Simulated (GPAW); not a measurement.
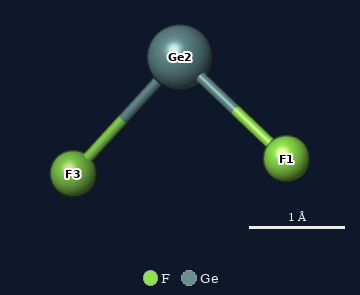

Figure 1. The structure as given in the input (ball-and-stick view, seen at a tilt; atoms are numbered from 1 in the order of the input). Sticks mark near contacts. Bond lengths as drawn: F–Ge 1.74 Å.

**Property calculation, with input and output: GeF$_{2}$**

GeF$_{2}$, SMILES [F][Ge][F], computed with PBE/real-space grid, RKS, scalar-relativistic datasets (GPAW 26.7.0).

The geometry comes from this level: PBE0-D4/def2-TZVP.

**The input (run.py)**
```python
import numpy as np
from ase.io.zmatrix import parse_zmatrix
from ase.units import Debye
from gpaw import GPAW

# Atomic positions
mol = parse_zmatrix("""
F
Ge 1 1.74478
F 2 1.744835 1 97.24431
""")
mol.center(vacuum=4.5)

# Calculator
calculator = GPAW(mode="fd", xc="PBE", maxiter=150, h=0.18, txt="-")
mol.calc = calculator

energy = mol.get_potential_energy()
print(f"Energy: {energy:.5f} eV")
forces = mol.get_forces()
print("Forces (eV/Ang)")
for symbol, f in zip(mol.symbols, forces):
    print(f'{symbol:2} {f[0]:9.4f} {f[1]:9.4f} {f[2]:9.4f}')
dipole = mol.get_dipole_moment() / Debye
print(f"Dipole                  {np.linalg.norm(dipole):.3f} D")
homo, lumo = calculator.get_homo_lumo()
print(f"HOMO                    {homo:.3f} eV")
print(f"LUMO: {lumo:.3f} eV")
print(f"Gap                     {lumo - homo:.3f} eV")
```

Launched with:
```bash
OMP_NUM_THREADS=1 python run.py
```

**What the program printed**
```
__  _  _
 | _ |_)|_||  |
 |__||  | ||/\| - 26.7.0

units:  Angstrom and eV
cores:  1
OpenMP: False

Versions:
  Python: 3.12.14
  ASE:    3.29.0
  Numpy:  2.5.5
  Scipy:  1.18.1
  Libxc:  7.0.0

        _gpaw.cpython-312-aarch64-linux-gnu.so

Input parameters:
  mode=FD(),
  h=0.18,
  maxiter=150,
  xc=XC(name='PBE')

Diagonalizing LCAO Hamiltonian
Converting LCAO to fd mode
        .--------------------------.
       /|                          |
      / |                          |
     /  |                          |
    /   |                          |
   /    |                          |
  /     |                          |
 *      |                          |
 |      |            F             |
 |      |                          |
 |      |      F   Ge              |
 |      .--------------------------.
 |     /                          /
 |    /                          /
 |   /                          /
 |  /                          /
 | /                          /
 |/                          /
 *--------------------------*

Atoms  # Å, Bohr magnetons
|   | symbol |        x |        y |        z |    initial magnetic moments |
|---|--------|----------|----------|----------|-----------------------------|
| 0 |      F | 4.500000 | 4.500000 | 4.500000 | ( 0.0000,  0.0000,  0.0000) |
| 1 |     Ge | 6.244780 | 4.500000 | 4.500000 | ( 0.0000,  0.0000,  0.0000) |
| 2 |      F | 6.464804 | 6.230907 | 4.500000 | ( 0.0000,  0.0000,  0.0000) |

Unit cell  # Å
| periodic |         x |         y |        z |   lengths |    angles |
|----------|-----------|-----------|----------|-----------|-----------|
|       no | 10.964804 |  0.000000 | 0.000000 | 10.964804 | 90.000000 |
|       no |  0.000000 | 10.730907 | 0.000000 | 10.730907 | 90.000000 |
|       no |  0.000000 |  0.000000 | 9.000000 |  9.000000 | 90.000000 |

Number of symmetries: 2
Symmetry operations  # r_c * U_cc + t_c -> r_c
|   | kind |            matrix            |
|---|------|------------------------------|
| 0 |  E   |  1, 0, 0,  0, 1, 0,  0, 0, 1 |
| 1 |  σ   |  1, 0, 0,  0, 1, 0,  0, 0,-1 |

BZ-sampling:
  Number of BZ points: 1
  Number of IBZ points: 1

  Monkhorst-Pack size: [1, 1, 1]
  Monkhorst-Pack shift: [0, 0, 0]

K-points  # in reciprocal-cell coordinates
|   |                                coordinates |     weight |
|---|--------------------------------------------|------------|
| 0 | (  0.00000000,   0.00000000,   0.00000000) | 1.00000000 |

Uniform wave function grid shape: (np.int64(59), np.int64(59), np.int64(51))
Spin-components: 1 (collinear spins)
Bands:           12
Projectors:      15
Spin-degeneracy: 2
Datatype:        float64

  Storage: CPU
  Wave functions: 17_042_976 bytes (17_042_976 per core)

Parallelization:
  kpt:    1
  domain: 1
  band:   1

Density:
  Valence electrons: 18.0
  Components: 1
  Grid points: [60 60 52]
  Charge: 0.0  # |e|

Potential:
  Grid points: [60 60 52]

species:
  F:
    name:    Fluorine
    Z:       9.0
    valence: 7
    core:    2
    charge:  0.0  # [|e|]
    file:    F.PBE.gz
    compensation charges:
      type: gauss
      rc: 0.20  # [Å]
      lmax: 2
    cutoffs:
      filter: 1.14  # [Å]
      core: 0.74  # [Å]
    projectors
    | kind |    occ | energy [eV] | rcut [Å] |
    |------|--------|-------------|----------|
    |   2s |  2.000 |     -29.898 |    0.635 |
    |   2p |  5.000 |     -11.110 |    0.635 |
    |    s |        |      -2.687 |    0.635 |
    |    p |        |      16.102 |    0.635 |
    |    d |        |       0.000 |    0.635 |

    Using partial waves for F as LCAO basis

  Ge:
    name:    Germanium
    Z:       32.0
    valence: 4
    core:    28
    charge:  0.0  # [|e|]
    file:    Ge.PBE.gz
    compensation charges:
      type: gauss
      rc: 0.32  # [Å]
      lmax: 2
    cutoffs:
      filter: 1.77  # [Å]
      core: 3.42  # [Å]
    projectors
    | kind |    occ | energy [eV] | rcut [Å] |
    |------|--------|-------------|----------|
    |   4s |  2.000 |     -11.726 |    1.005 |
    |   4p |  2.000 |      -3.896 |    1.005 |
    |    s |        |      15.485 |    1.005 |
    |    p |        |      23.315 |    1.005 |
    |    d |        |       0.000 |    1.005 |

    Using partial waves for Ge as LCAO basis

Reference energy: -62525.799423  # eV

eigensolver:
  PPCG
  Converge bands: occupied
  niter=2

density mixing:
  MSR1-Mixer
  Pratt-step length: 0.05
  Maximum mixing coefficient: 0.75
  Old densities: 10
  SVD Regularization: 0.005
  Good broyden scale: 1.0
  Trust region scale: 1.0
  Backstep threshold: 4.0
  History deletion threshold: 6.0
  Fourier metric: weight=20.0, sigma=0.015

occupation numbers:
  # Zero width

FastPoissonSolver using
    Stencil: 6*3+1=19 point O(h^6) finite-difference Laplacian
    FFT axes: []
    FST axes: [np.int64(2), np.int64(0), np.int64(1)]

xc functional:
  name: PBE with 2 nearest neighbor stencil
interpolation: tri-quintic # 5. degree polynomial

Initialization done in: 1.318 s

convergence criteria:
- Maximum [total energy] change in last 3 cyles: 0.0005 eV / valence electron
- Maximum integral of absolute [dens]ity change: 0.0001 electrons / valence electron
- Maximum integral of absolute [eigenst]ate change: 4e-08 eV^2 / valence electron
maximum number of iterations: 150

SCF iterations
|iter     |     time |      energy | eigst |  dens |
|---------|----------|-------------|-------|-------|
|iter:   1| 00:00:02 |  -15.889367 | +0.70 |       |
|iter:   2| 00:00:03 |  -15.406155 | -0.39 | -0.89 |
|iter:   3| 00:00:04 |  -14.024108 | +0.34 | -0.95 |
|iter:   4| 00:00:05 |  -14.001695 | -0.81 | -1.38 |
|iter:   5| 00:00:06 |  -13.992793 | -1.74 | -1.65 |
|iter:   6| 00:00:06 |  -13.992848c| -2.70 | -2.58 |
|iter:   7| 00:00:07 |  -13.992890c| -3.63 | -3.04 |
|iter:   8| 00:00:08 |  -13.992889c| -4.21 | -3.44 |
|iter:   9| 00:00:09 |  -13.992890c| -4.92 | -3.75 |
|iter:  10| 00:00:10 |  -13.992890c| -5.65 | -4.40c|
|iter:  11| 00:00:11 |  -13.992890c| -6.30 | -4.88c|
|iter:  12| 00:00:11 |  -13.992890c| -6.92 | -5.24c|
|iter:  13| 00:00:12 |  -13.992890c| -7.47c| -5.87c|

Converged in 13 steps
SCF loop duration: 10.582 s (0.814 s/step)
Energy contributions relative to reference atoms: (reference = -62525.799423)

Energy contributions:
  Kinetic:          24.873632
  Coulomb:         -25.788326
  Zero:              0.438476
  External:          0.000000
  Xc:              -13.516671
  Entropy:           0.000000
  Spinorbit:         0.000000
  ----------------------------
  Free energy:     -13.992890
  Extrapolated:    -13.992890

dipole moment: (0.350396, -0.398301, -0.000000)  # |e|*Ang

Fermi level: -5.578
Eigenvalues  # (at kpt = [0.000, 0.000, 0.000])
| band index |      eig [eV] | occ [0-2] |
|------------|---------------|-----------|
|          0 |       -29.117 |     2.000 |
|          1 |       -28.589 |     2.000 |
|          2 |       -13.775 |     2.000 |
|          3 |       -10.977 |     2.000 |
|          4 |       -10.216 |     2.000 |
|          5 |       -10.173 |     2.000 |
|          6 |        -9.553 |     2.000 |
|          7 |        -9.164 |     2.000 |
|          8 |        -7.785 |     2.000 |
|          9 |        -3.372 |     0.000 |
|         10 |        -0.927 |     0.000 |
|         11 |        -0.426 |     0.000 |

Gap: 4.413 eV
Transition (v -> c):
  (s=0, k=0, n=8, [0.00, 0.00, 0.00]) -> (s=0, k=0, n=9, [0.00, 0.00, 0.00])
No difference between direct/indirect transitions
vacuum-level: 0.000  # V
Energy: -13.99289 eV

Forces  # eV/Ang
|        x |        y |       z |
|----------|----------|---------|
| -1.14801 |  0.10267 | 0.00000 |  # F    0
|  0.88665 | -0.98785 | 0.00000 |  # Ge   1
|  0.26494 |  0.91920 | 0.00000 |  # F    2

Force computation time: 0.047  # s
Forces (eV/Ang)
F    -1.1480    0.1027    0.0000
Ge    0.8867   -0.9879    0.0000
F     0.2649    0.9192    0.0000
Dipole                  2.548 D
HOMO                    -7.785 eV
LUMO: -3.372 eV
Gap                     4.413 eV
```

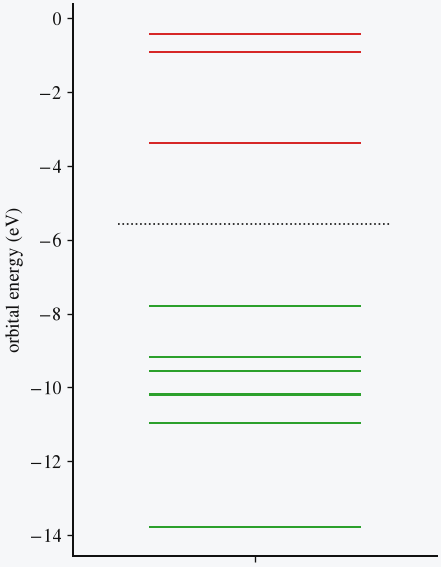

Figure 2. Orbital energies near the frontier; the dotted line parts filled from empty levels, and levels within 0.02 eV of each other stand side by side. Highest filled −7.78 eV, lowest empty −3.37 eV, 4.41 eV apart.

**Key numbers**

| quantity | value |
| --- | --- |
| outcome | converged |
| energy relative to the program's reference atoms | −13.9929 eV |
| largest force | 1.327 eV/Å |
| HOMO | −7.78 eV |
| LUMO | −3.37 eV |
| dipole moment | 2.55 D |
| hardware | 1 thread of Arm Neoverse V1, 24 GiB of memory available, shared host |
| wall time | 13 s |
| peak memory | 0.47 GiB |
